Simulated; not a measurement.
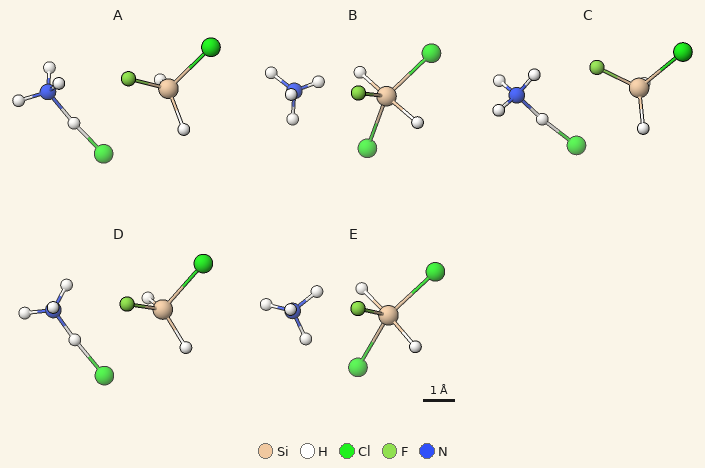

5 geometries from one relaxation of SiNH$_{6}$Cl$_{2}$F (started from a transition state, displaced along its imaginary mode), in shuffled order. A ball-and-stick model, seen face on.

Method: RKS PBE0-D4/def2-TZVP. Set-up: force threshold 0.005 eV/Å; at most 200 steps.

**Order the frames from highest to lowest energy.**

B, E, D, A, C. They are steps 0, 8, 13, 19, 39, at +185.1 kJ/mol, +63.0 kJ/mol, +8.71 kJ/mol, +2.76 kJ/mol relative to the last. Over 36 accepted moves (39 points after the start) the energy falls by 185.1 kJ/mol. Largest force component: 10 eV/Å at the start, 0.0029 eV/Å at the end. The line search rejected the trial steps at points 5, 21, 28 of the run, counted from 0. The largest moves after the best rigid fit, 1.82 Å, are those of H atoms. Largest moves by element: H 1.82 Å, Cl 1.54 Å, F 1.26 Å, Si 0.64 Å, N 0.46 Å. Some distances before and after: Cl–H 2.671 → 1.548 Å, Cl–Si 2.231 → 3.129 Å, H–N 1.042 → 1.278 Å, H–N 0.871 → 1.013 Å. New bonds form, among them: Cl–H (2.67 → 1.55 Å). Bonds break, among them: Cl–Si (2.23 → 3.13 Å). Bond angles that change, for instance: H–Si–H 173.5° → 118.8°, H–Si–Cl 84.3° → 106.5°, Cl–Si–F 125.9° → 103.8°.

Timing: the PBE0-D4/def2-TZVP run behind this (11 atoms in its input) took 2.2 min of wall time on 8 threads of Arm Neoverse N1. Command: `dft run in.yaml --threads 8 --pin off --events-out ev --progress --plain --max-ram 19148MiB`. The host was shared, so the time is rough. The program was a development build.
